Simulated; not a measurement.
**Molecular dynamics, with input and output: AlH$_{2}$ClF$_{2}$ (part 1 of 5)**

System: AlH$_{2}$ClF$_{2}$.
Method: RKS PBE0-D4/def2-SVP.

It belongs to a series of runs on one base structure; here: dynamics from the highest image of the converged band. Figures and captions count atoms from 1; the log counts them from 0 in places.

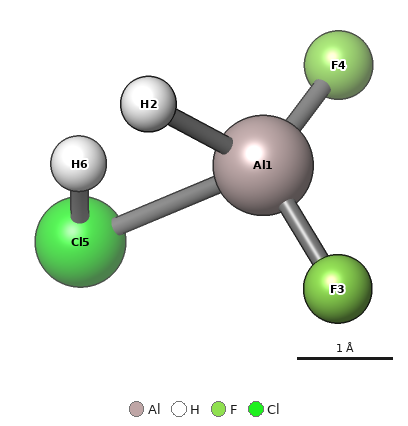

Figure 1. The starting structure (ball-and-stick view, seen at a tilt; atoms are numbered from 1 in the order of the input). Sticks mark near contacts. Bond lengths as drawn: Al–Cl 2.38 Å, Al–F 1.65 Å, Al–H 1.65 Å and Cl–H 1.43 Å.

**Input file**
```yaml
crystal:
  periodic: [false, false, false]
  atoms:
    - { symbol: Al, position_ang: [0.010172, -0.156453, 0.063221] }
    - { symbol: H, position_ang: [0.015591, 0.139809, 1.681429] }
    - { symbol: F, position_ang: [1.436963, 0.126155, -0.726325] }
    - { symbol: F, position_ang: [-1.441224, 0.054047, -0.703621] }
    - { symbol: Cl, position_ang: [0.076414, -2.3694, 0.935913] }
    - { symbol: H, position_ang: [0.051182, -1.174961, 1.717384] }
basis:
  gaussian: { orbitals: def2-SVP }
hamiltonian:
  xc: pbe0
  dispersion: d4
md:
  timestep: 0.5
  n_steps: 200
  ensemble: nve
  temperature: 300.0
  initial_velocities: maxwell_boltzmann
  seed: 6526
```

Launch command:
```bash
dft run input.yaml --threads 1 --pin off --max-ram 2048MiB --backend cpu --events-out ev --progress --plain --runs-dir out
```

**The program's output**
```
Engine: dft, aarch64-unknown-linux-gnu
Functional definition: PBE0
  parameter a = 0.25
  parameter kappa = 0.804
  parameter beta = 0.06672455060314922
  exchange = (1 - a)*pbe_x(kappa = kappa, mu = beta*pi^2/3) + a*exact_x
  correlation = pbe_c(beta = beta)
722 factors; integrals over basis functions are off by at most 3.9e-4 eV
mean field evaluation 1: about -24563.4807 eV, gradient 4.7e1 eV
mean field evaluation 2: about -24558.0785 eV, gradient 7.6e1 eV
mean field evaluation 4: about -24566.9292 eV, gradient 5.3e-1 eV
mean field evaluation 8: about -24566.9439 eV, gradient 7.2e-3 eV
mean field -24566.94385908 eV, -902.8185347487 hartree, gradient 1.6e-5 eV, S^2 0.000000; 0 other end points of the search recorded, 0 dependent functions left out
the calculation of the forces begins
reference -24566.94388753 eV, -902.8185357941 hartree; 25, 25 occupied and 49, 49 virtual orbitals, 722 factors
md step     0: t =     0.00 fs  T =   300.0 K  F+E_penalty+E_count = -24567.03191274 eV  E_kin = 0.155112 eV  conserved = -24566.87680074 eV  (24 SCF iters)
these checks for a lower state are left out or cut short: starts, cluster_reference, orbital_swaps, neighbouring_geometries, increment
722 factors; integrals over basis functions are off by at most 3.9e-4 eV
mean field evaluation 16: about -24566.9290 eV, gradient 2.2e-3 eV
mean field -24566.94304902 eV, -902.8185049793 hartree, gradient 1.1e-5 eV, S^2 0.000000; 0 other end points of the search recorded, 0 dependent functions left out
the calculation of the forces begins
reference -24566.94307746 eV, -902.8185060247 hartree; 25, 25 occupied and 49, 49 virtual orbitals, 722 factors
md step     1: t =     0.50 fs  T =   298.4 K  F+E_penalty+E_count = -24567.03105030 eV  E_kin = 0.154262 eV  conserved = -24566.87678869 eV  (28 SCF iters)
[... from here on the SCF iterations and repeated set-up lines of each step are left out, up to the last step ...]
md step     2: t =     1.00 fs  T =   294.3 K  F+E_penalty+E_count = -24567.02891469 eV  E_kin = 0.152143 eV  conserved = -24566.87677198 eV  (28 SCF iters)
md step     3: t =     1.50 fs  T =   288.2 K  F+E_penalty+E_count = -24567.02574609 eV  E_kin = 0.148995 eV  conserved = -24566.87675151 eV  (28 SCF iters)
md step     4: t =     2.00 fs  T =   280.7 K  F+E_penalty+E_count = -24567.02184935 eV  E_kin = 0.145121 eV  conserved = -24566.87672871 eV  (28 SCF iters)
md step     5: t =     2.50 fs  T =   272.4 K  F+E_penalty+E_count = -24567.01757070 eV  E_kin = 0.140865 eV  conserved = -24566.87670553 eV  (28 SCF iters)
md step     6: t =     3.00 fs  T =   264.2 K  F+E_penalty+E_count = -24567.01326848 eV  E_kin = 0.136584 eV  conserved = -24566.87668401 eV  (28 SCF iters)
md step     7: t =     3.50 fs  T =   256.5 K  F+E_penalty+E_count = -24567.00927988 eV  E_kin = 0.132614 eV  conserved = -24566.87666623 eV  (28 SCF iters)
md step     8: t =     4.00 fs  T =   249.9 K  F+E_penalty+E_count = -24567.00588641 eV  E_kin = 0.129232 eV  conserved = -24566.87665468 eV  (28 SCF iters)
md step     9: t =     4.50 fs  T =   244.9 K  F+E_penalty+E_count = -24567.00327976 eV  E_kin = 0.126629 eV  conserved = -24566.87665082 eV  (28 SCF iters)
md step    10: t =     5.00 fs  T =   241.5 K  F+E_penalty+E_count = -24567.00153700 eV  E_kin = 0.124881 eV  conserved = -24566.87665576 eV  (28 SCF iters)
md step    11: t =     5.50 fs  T =   239.7 K  F+E_penalty+E_count = -24567.00060738 eV  E_kin = 0.123939 eV  conserved = -24566.87666877 eV  (28 SCF iters)
md step    12: t =     6.00 fs  T =   239.1 K  F+E_penalty+E_count = -24567.00032161 eV  E_kin = 0.123634 eV  conserved = -24566.87668780 eV  (28 SCF iters)
md step    13: t =     6.50 fs  T =   239.3 K  F+E_penalty+E_count = -24567.00042550 eV  E_kin = 0.123717 eV  conserved = -24566.87670884 eV  (28 SCF iters)
md step    14: t =     7.00 fs  T =   239.7 K  F+E_penalty+E_count = -24567.00064200 eV  E_kin = 0.123915 eV  conserved = -24566.87672667 eV  (28 SCF iters)
md step    15: t =     7.50 fs  T =   239.9 K  F+E_penalty+E_count = -24567.00075216 eV  E_kin = 0.124017 eV  conserved = -24566.87673529 eV  (28 SCF iters)
md step    16: t =     8.00 fs  T =   239.7 K  F+E_penalty+E_count = -24567.00067979 eV  E_kin = 0.123949 eV  conserved = -24566.87673082 eV  (28 SCF iters)
md step    17: t =     8.50 fs  T =   239.5 K  F+E_penalty+E_count = -24567.00054782 eV  E_kin = 0.123835 eV  conserved = -24566.87671280 eV  (25 SCF iters)
md step    18: t =     9.00 fs  T =   239.8 K  F+E_penalty+E_count = -24567.00067880 eV  E_kin = 0.123993 eV  conserved = -24566.87668578 eV  (28 SCF iters)
md step    19: t =     9.50 fs  T =   241.5 K  F+E_penalty+E_count = -24567.00152063 eV  E_kin = 0.124862 eV  conserved = -24566.87665881 eV  (28 SCF iters)
md step    20: t =    10.00 fs  T =   245.4 K  F+E_penalty+E_count = -24567.00350804 eV  E_kin = 0.126866 eV  conserved = -24566.87664238 eV  (28 SCF iters)
md step    21: t =    10.50 fs  T =   251.9 K  F+E_penalty+E_count = -24567.00690467 eV  E_kin = 0.130260 eV  conserved = -24566.87664419 eV  (23 SCF iters)
md step    22: t =    11.00 fs  T =   261.1 K  F+E_penalty+E_count = -24567.01168982 eV  E_kin = 0.135024 eV  conserved = -24566.87666553 eV  (23 SCF iters)
md step    23: t =    11.50 fs  T =   272.4 K  F+E_penalty+E_count = -24567.01754308 eV  E_kin = 0.140843 eV  conserved = -24566.87670021 eV  (24 SCF iters)
md step    24: t =    12.00 fs  T =   284.7 K  F+E_penalty+E_count = -24567.02394010 eV  E_kin = 0.147203 eV  conserved = -24566.87673718 eV  (29 SCF iters)
md step    25: t =    12.50 fs  T =   297.0 K  F+E_penalty+E_count = -24567.03032183 eV  E_kin = 0.153556 eV  conserved = -24566.87676536 eV  (29 SCF iters)
md step    26: t =    13.00 fs  T =   308.5 K  F+E_penalty+E_count = -24567.03626828 eV  E_kin = 0.159491 eV  conserved = -24566.87677741 eV  (29 SCF iters)
md step    27: t =    13.50 fs  T =   318.8 K  F+E_penalty+E_count = -24567.04161341 eV  E_kin = 0.164842 eV  conserved = -24566.87677153 eV  (29 SCF iters)
md step    28: t =    14.00 fs  T =   328.2 K  F+E_penalty+E_count = -24567.04646910 eV  E_kin = 0.169717 eV  conserved = -24566.87675213 eV  (29 SCF iters)
md step    29: t =    14.50 fs  T =   337.4 K  F+E_penalty+E_count = -24567.05115974 eV  E_kin = 0.174433 eV  conserved = -24566.87672685 eV  (29 SCF iters)
md step    30: t =    15.00 fs  T =   347.0 K  F+E_penalty+E_count = -24567.05610230 eV  E_kin = 0.179398 eV  conserved = -24566.87670416 eV  (24 SCF iters)
md step    31: t =    15.50 fs  T =   357.8 K  F+E_penalty+E_count = -24567.06167083 eV  E_kin = 0.184980 eV  conserved = -24566.87669113 eV  (23 SCF iters)
md step    32: t =    16.00 fs  T =   370.2 K  F+E_penalty+E_count = -24567.06808084 eV  E_kin = 0.191388 eV  conserved = -24566.87669270 eV  (23 SCF iters)
md step    33: t =    16.50 fs  T =   384.1 K  F+E_penalty+E_count = -24567.07531354 eV  E_kin = 0.198603 eV  conserved = -24566.87671008 eV  (23 SCF iters)
md step    34: t =    17.00 fs  T =   399.1 K  F+E_penalty+E_count = -24567.08309366 eV  E_kin = 0.206353 eV  conserved = -24566.87674112 eV  (23 SCF iters)
md step    35: t =    17.50 fs  T =   414.2 K  F+E_penalty+E_count = -24567.09092192 eV  E_kin = 0.214141 eV  conserved = -24566.87678062 eV  (29 SCF iters)
md step    36: t =    18.00 fs  T =   428.1 K  F+E_penalty+E_count = -24567.09815980 eV  E_kin = 0.221339 eV  conserved = -24566.87682063 eV  (25 SCF iters)
md step    37: t =    18.50 fs  T =   439.6 K  F+E_penalty+E_count = -24567.10415896 eV  E_kin = 0.227308 eV  conserved = -24566.87685129 eV  (29 SCF iters)
md step    38: t =    19.00 fs  T =   447.8 K  F+E_penalty+E_count = -24567.10841827 eV  E_kin = 0.231555 eV  conserved = -24566.87686294 eV  (29 SCF iters)
md step    39: t =    19.50 fs  T =   452.4 K  F+E_penalty+E_count = -24567.11073649 eV  E_kin = 0.233888 eV  conserved = -24566.87684885 eV  (29 SCF iters)
md step    40: t =    20.00 fs  T =   453.6 K  F+E_penalty+E_count = -24567.11131597 eV  E_kin = 0.234508 eV  conserved = -24566.87680843 eV  (29 SCF iters)
md step    41: t =    20.50 fs  T =   452.6 K  F+E_penalty+E_count = -24567.11076927 eV  E_kin = 0.234020 eV  conserved = -24566.87674974 eV  (29 SCF iters)
md step    42: t =    21.00 fs  T =   451.2 K  F+E_penalty+E_count = -24567.10999556 eV  E_kin = 0.233308 eV  conserved = -24566.87668748 eV  (29 SCF iters)
md step    43: t =    21.50 fs  T =   451.2 K  F+E_penalty+E_count = -24567.10994547 eV  E_kin = 0.233305 eV  conserved = -24566.87664053 eV  (29 SCF iters)
md step    44: t =    22.00 fs  T =   454.0 K  F+E_penalty+E_count = -24567.11133640 eV  E_kin = 0.234713 eV  conserved = -24566.87662371 eV  (23 SCF iters)
md step    45: t =    22.50 fs  T =   459.9 K  F+E_penalty+E_count = -24567.11442817 eV  E_kin = 0.237786 eV  conserved = -24566.87664180 eV  (23 SCF iters)
md step    46: t =    23.00 fs  T =   468.6 K  F+E_penalty+E_count = -24567.11895109 eV  E_kin = 0.242264 eV  conserved = -24566.87668744 eV  (28 SCF iters)
md step    47: t =    23.50 fs  T =   478.6 K  F+E_penalty+E_count = -24567.12421771 eV  E_kin = 0.247473 eV  conserved = -24566.87674447 eV  (28 SCF iters)
md step    48: t =    24.00 fs  T =   488.5 K  F+E_penalty+E_count = -24567.12936871 eV  E_kin = 0.252574 eV  conserved = -24566.87679474 eV  (28 SCF iters)
md step    49: t =    24.50 fs  T =   496.7 K  F+E_penalty+E_count = -24567.13365073 eV  E_kin = 0.256826 eV  conserved = -24566.87682474 eV  (28 SCF iters)
md step    50: t =    25.00 fs  T =   502.5 K  F+E_penalty+E_count = -24567.13662555 eV  E_kin = 0.259796 eV  conserved = -24566.87682914 eV  (28 SCF iters, 3 dispersion substeps)
md step    51: t =    25.50 fs  T =   505.7 K  F+E_penalty+E_count = -24567.13825460 eV  E_kin = 0.261444 eV  conserved = -24566.87681067 eV  (29 SCF iters, 3 dispersion substeps)
md step    52: t =    26.00 fs  T =   506.9 K  F+E_penalty+E_count = -24567.13885814 eV  E_kin = 0.262081 eV  conserved = -24566.87677750 eV  (29 SCF iters, 3 dispersion substeps)
md step    53: t =    26.50 fs  T =   507.2 K  F+E_penalty+E_count = -24567.13898761 eV  E_kin = 0.262248 eV  conserved = -24566.87673992 eV  (23 SCF iters, 3 dispersion substeps)
md step    54: t =    27.00 fs  T =   507.8 K  F+E_penalty+E_count = -24567.13926191 eV  E_kin = 0.262554 eV  conserved = -24566.87670761 eV  (23 SCF iters, 3 dispersion substeps)
md step    55: t =    27.50 fs  T =   509.7 K  F+E_penalty+E_count = -24567.14021183 eV  E_kin = 0.263524 eV  conserved = -24566.87668771 eV  (25 SCF iters, 3 dispersion substeps)
md step    56: t =    28.00 fs  T =   513.5 K  F+E_penalty+E_count = -24567.14216284 eV  E_kin = 0.265478 eV  conserved = -24566.87668451 eV  (23 SCF iters, 3 dispersion substeps)
md step    57: t =    28.50 fs  T =   519.2 K  F+E_penalty+E_count = -24567.14517028 eV  E_kin = 0.268473 eV  conserved = -24566.87669775 eV  (23 SCF iters, 3 dispersion substeps)
md step    58: t =    29.00 fs  T =   526.6 K  F+E_penalty+E_count = -24567.14901867 eV  E_kin = 0.272295 eV  conserved = -24566.87672400 eV  (23 SCF iters, 3 dispersion substeps)
md step    59: t =    29.50 fs  T =   534.8 K  F+E_penalty+E_count = -24567.15328144 eV  E_kin = 0.276525 eV  conserved = -24566.87675614 eV  (29 SCF iters, 3 dispersion substeps)
md step    60: t =    30.00 fs  T =   542.8 K  F+E_penalty+E_count = -24567.15743787 eV  E_kin = 0.280653 eV  conserved = -24566.87678457 eV  (29 SCF iters, 3 dispersion substeps)
md step    61: t =    30.50 fs  T =   549.7 K  F+E_penalty+E_count = -24567.16102687 eV  E_kin = 0.284227 eV  conserved = -24566.87679952 eV  (29 SCF iters, 3 dispersion substeps)
md step    62: t =    31.00 fs  T =   555.1 K  F+E_penalty+E_count = -24567.16380104 eV  E_kin = 0.287007 eV  conserved = -24566.87679430 eV  (29 SCF iters, 3 dispersion substeps)
md step    63: t =    31.50 fs  T =   559.1 K  F+E_penalty+E_count = -24567.16582922 eV  E_kin = 0.289060 eV  conserved = -24566.87676880 eV  (29 SCF iters, 3 dispersion substeps)
md step    64: t =    32.00 fs  T =   562.4 K  F+E_penalty+E_count = -24567.16749493 eV  E_kin = 0.290764 eV  conserved = -24566.87673138 eV  (29 SCF iters, 3 dispersion substeps)
md step    65: t =    32.50 fs  T =   566.0 K  F+E_penalty+E_count = -24567.16936486 eV  E_kin = 0.292668 eV  conserved = -24566.87669696 eV  (23 SCF iters, 3 dispersion substeps)
md step    66: t =    33.00 fs  T =   571.1 K  F+E_penalty+E_count = -24567.17195718 eV  E_kin = 0.295276 eV  conserved = -24566.87668164 eV  (23 SCF iters, 3 dispersion substeps)
md step    67: t =    33.50 fs  T =   577.9 K  F+E_penalty+E_count = -24567.17549542 eV  E_kin = 0.298801 eV  conserved = -24566.87669489 eV  (23 SCF iters, 3 dispersion substeps)
md step    68: t =    34.00 fs  T =   586.1 K  F+E_penalty+E_count = -24567.17976244 eV  E_kin = 0.303027 eV  conserved = -24566.87673516 eV  (23 SCF iters, 3 dispersion substeps)
md step    69: t =    34.50 fs  T =   594.4 K  F+E_penalty+E_count = -24567.18412927 eV  E_kin = 0.307340 eV  conserved = -24566.87678916 eV  (23 SCF iters, 3 dispersion substeps)
md step    70: t =    35.00 fs  T =   601.3 K  F+E_penalty+E_count = -24567.18775770 eV  E_kin = 0.310920 eV  conserved = -24566.87683777 eV  (29 SCF iters, 3 dispersion substeps)
md step    71: t =    35.50 fs  T =   605.4 K  F+E_penalty+E_count = -24567.18989052 eV  E_kin = 0.313026 eV  conserved = -24566.87686442 eV  (29 SCF iters, 3 dispersion substeps)
md step    72: t =    36.00 fs  T =   605.8 K  F+E_penalty+E_count = -24567.19010892 eV  E_kin = 0.313248 eV  conserved = -24566.87686069 eV  (29 SCF iters, 3 dispersion substeps)
md step    73: t =    36.50 fs  T =   602.7 K  F+E_penalty+E_count = -24567.18846673 eV  E_kin = 0.311639 eV  conserved = -24566.87682794 eV  (29 SCF iters, 3 dispersion substeps)
md step    74: t =    37.00 fs  T =   597.0 K  F+E_penalty+E_count = -24567.18547175 eV  E_kin = 0.308696 eV  conserved = -24566.87677591 eV  (23 SCF iters, 3 dispersion substeps)
md step    75: t =    37.50 fs  T =   590.3 K  F+E_penalty+E_count = -24567.18193991 eV  E_kin = 0.305222 eV  conserved = -24566.87671793 eV  (25 SCF iters, 3 dispersion substeps)
md step    76: t =    38.00 fs  T =   584.3 K  F+E_penalty+E_count = -24567.17878419 eV  E_kin = 0.302116 eV  conserved = -24566.87666780 eV  (23 SCF iters, 3 dispersion substeps)
md step    77: t =    38.50 fs  T =   580.5 K  F+E_penalty+E_count = -24567.17679681 eV  E_kin = 0.300160 eV  conserved = -24566.87663648 eV  (23 SCF iters, 3 dispersion substeps)
md step    78: t =    39.00 fs  T =   579.9 K  F+E_penalty+E_count = -24567.17647380 eV  E_kin = 0.299843 eV  conserved = -24566.87663037 eV  (23 SCF iters, 3 dispersion substeps)
md step    79: t =    39.50 fs  T =   582.7 K  F+E_penalty+E_count = -24567.17791086 eV  E_kin = 0.301260 eV  conserved = -24566.87665070 eV  (23 SCF iters, 3 dispersion substeps)
md step    80: t =    40.00 fs  T =   588.1 K  F+E_penalty+E_count = -24567.18078439 eV  E_kin = 0.304091 eV  conserved = -24566.87669324 eV  (23 SCF iters, 3 dispersion substeps)
md step    81: t =    40.50 fs  T =   595.1 K  F+E_penalty+E_count = -24567.18442100 eV  E_kin = 0.307672 eV  conserved = -24566.87674866 eV  (23 SCF iters, 3 dispersion substeps)
md step    82: t =    41.00 fs  T =   601.8 K  F+E_penalty+E_count = -24567.18794774 eV  E_kin = 0.311144 eV  conserved = -24566.87680406 eV  (23 SCF iters, 3 dispersion substeps)
md step    83: t =    41.50 fs  T =   606.6 K  F+E_penalty+E_count = -24567.19050015 eV  E_kin = 0.313655 eV  conserved = -24566.87684503 eV  (23 SCF iters, 3 dispersion substeps)
md step    84: t =    42.00 fs  T =   608.4 K  F+E_penalty+E_count = -24567.19144865 eV  E_kin = 0.314589 eV  conserved = -24566.87685964 eV  (23 SCF iters, 3 dispersion substeps)
md step    85: t =    42.50 fs  T =   606.8 K  F+E_penalty+E_count = -24567.19058270 eV  E_kin = 0.313740 eV  conserved = -24566.87684262 eV  (23 SCF iters, 3 dispersion substeps)
md step    86: t =    43.00 fs  T =   602.3 K  F+E_penalty+E_count = -24567.18818729 eV  E_kin = 0.311389 eV  conserved = -24566.87679863 eV  (23 SCF iters, 3 dispersion substeps)
md step    87: t =    43.50 fs  T =   596.1 K  F+E_penalty+E_count = -24567.18496435 eV  E_kin = 0.308222 eV  conserved = -24566.87674204 eV  (23 SCF iters, 3 dispersion substeps)
md step    88: t =    44.00 fs  T =   590.1 K  F+E_penalty+E_count = -24567.18180494 eV  E_kin = 0.305112 eV  conserved = -24566.87669299 eV  (23 SCF iters, 3 dispersion substeps)
md step    89: t =    44.50 fs  T =   585.7 K  F+E_penalty+E_count = -24567.17948170 eV  E_kin = 0.302814 eV  conserved = -24566.87666727 eV  (23 SCF iters, 3 dispersion substeps)
md step    90: t =    45.00 fs  T =   583.6 K  F+E_penalty+E_count = -24567.17839219 eV  E_kin = 0.301719 eV  conserved = -24566.87667305 eV  (23 SCF iters, 3 dispersion substeps)
md step    91: t =    45.50 fs  T =   583.6 K  F+E_penalty+E_count = -24567.17844990 eV  E_kin = 0.301746 eV  conserved = -24566.87670365 eV  (23 SCF iters, 3 dispersion substeps)
md step    92: t =    46.00 fs  T =   584.9 K  F+E_penalty+E_count = -24567.17917833 eV  E_kin = 0.302434 eV  conserved = -24566.87674386 eV  (23 SCF iters, 3 dispersion substeps)
md step    93: t =    46.50 fs  T =   586.3 K  F+E_penalty+E_count = -24567.17994291 eV  E_kin = 0.303166 eV  conserved = -24566.87677693 eV  (23 SCF iters, 3 dispersion substeps)
md step    94: t =    47.00 fs  T =   586.8 K  F+E_penalty+E_count = -24567.18021092 eV  E_kin = 0.303419 eV  conserved = -24566.87679159 eV  (23 SCF iters, 3 dispersion substeps)
md step    95: t =    47.50 fs  T =   585.9 K  F+E_penalty+E_count = -24567.17973062 eV  E_kin = 0.302945 eV  conserved = -24566.87678532 eV  (23 SCF iters, 3 dispersion substeps)
md step    96: t =    48.00 fs  T =   583.7 K  F+E_penalty+E_count = -24567.17857691 eV  E_kin = 0.301813 eV  conserved = -24566.87676345 eV  (23 SCF iters, 3 dispersion substeps)
md step    97: t =    48.50 fs  T =   580.9 K  F+E_penalty+E_count = -24567.17707414 eV  E_kin = 0.300339 eV  conserved = -24566.87673564 eV  (25 SCF iters, 3 dispersion substeps)
md step    98: t =    49.00 fs  T =   578.2 K  F+E_penalty+E_count = -24567.17564698 eV  E_kin = 0.298935 eV  conserved = -24566.87671219 eV  (23 SCF iters, 3 dispersion substeps)
md step    99: t =    49.50 fs  T =   576.3 K  F+E_penalty+E_count = -24567.17466422 eV  E_kin = 0.297957 eV  conserved = -24566.87670763 eV  (23 SCF iters, 3 dispersion substeps)
md step   100: t =    50.00 fs  T =   575.5 K  F+E_penalty+E_count = -24567.17428190 eV  E_kin = 0.297568 eV  conserved = -24566.87671360 eV  (23 SCF iters, 3 dispersion substeps)
md step   101: t =    50.50 fs  T =   575.7 K  F+E_penalty+E_count = -24567.17440778 eV  E_kin = 0.297671 eV  conserved = -24566.87673664 eV  (22 SCF iters, 3 dispersion substeps)
md step   102: t =    51.00 fs  T =   576.2 K  F+E_penalty+E_count = -24567.17467019 eV  E_kin = 0.297897 eV  conserved = -24566.87677341 eV  (23 SCF iters, 3 dispersion substeps)
md step   103: t =    51.50 fs  T =   575.7 K  F+E_penalty+E_count = -24567.17448459 eV  E_kin = 0.297668 eV  conserved = -24566.87681611 eV  (23 SCF iters, 3 dispersion substeps)
md step   104: t =    52.00 fs  T =   573.1 K  F+E_penalty+E_count = -24567.17317743 eV  E_kin = 0.296323 eV  conserved = -24566.87685419 eV  (23 SCF iters, 3 dispersion substeps)
md step   105: t =    52.50 fs  T =   567.2 K  F+E_penalty+E_count = -24567.17015507 eV  E_kin = 0.293279 eV  conserved = -24566.87687614 eV  (23 SCF iters, 3 dispersion substeps)
md step   106: t =    53.00 fs  T =   557.4 K  F+E_penalty+E_count = -24567.16508684 eV  E_kin = 0.288215 eV  conserved = -24566.87687181 eV  (23 SCF iters, 3 dispersion substeps)
md step   107: t =    53.50 fs  T =   543.9 K  F+E_penalty+E_count = -24567.15805648 eV  E_kin = 0.281219 eV  conserved = -24566.87683769 eV  (23 SCF iters, 3 dispersion substeps)
md step   108: t =    54.00 fs  T =   527.7 K  F+E_penalty+E_count = -24567.14961712 eV  E_kin = 0.272838 eV  conserved = -24566.87677875 eV  (23 SCF iters, 3 dispersion substeps)
md step   109: t =    54.50 fs  T =   510.6 K  F+E_penalty+E_count = -24567.14070573 eV  E_kin = 0.263996 eV  conserved = -24566.87670976 eV  (23 SCF iters, 3 dispersion substeps)
```

Time and hardware: the PBE0-D4/def2-SVP dynamics run behind this (6 atoms in its input) needed 6.4 min on one thread of Arm Neoverse V2, with a peak memory of 0.13 GiB. The host was shared, so the time is rough. The program was a development build.
